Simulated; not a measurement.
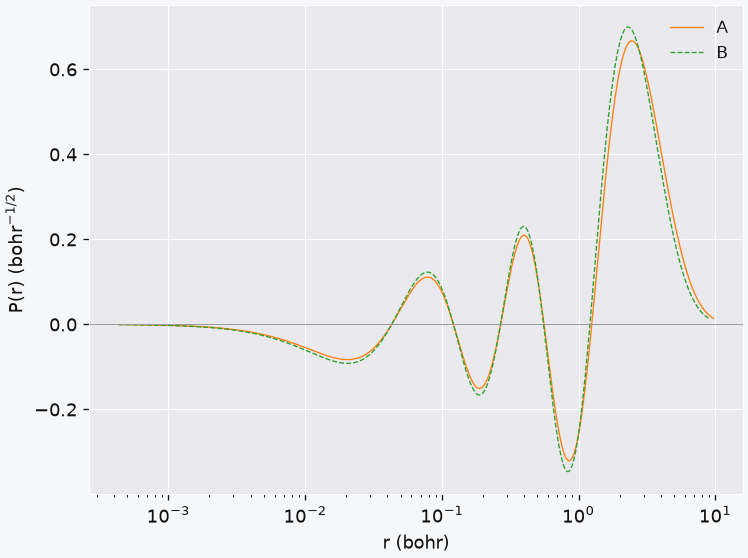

The neutral livermorium atom was computed in two configurations: [Rn] 5f12 6d10 7s2 7p6; [Rn] 5f14 6d10 7s1 7p5. The calculation used the in-house radial solver at this level: scalar-relativistic Kohn-Sham, BLYP, spin-unpolarised, spherical densities, point nucleus.

The plot shows P(r) = r R(r) of the 7p orbital in both runs (large components where relativistic).

Assign A and B.

A is [Rn] 5f14 6d10 7s1 7p5 (⟨r⟩ = 2.96 bohr, eigenvalue −5.78 eV); B is [Rn] 5f12 6d10 7s2 7p6 (⟨r⟩ = 2.74 bohr, eigenvalue −6.88 eV). The orbital is smaller where the other electrons screen the nucleus less.

Cost: of two timed runs behind this, the shorter needed 0.27 s of wall time and the longer 0.28 s, on one thread (processor not recorded).
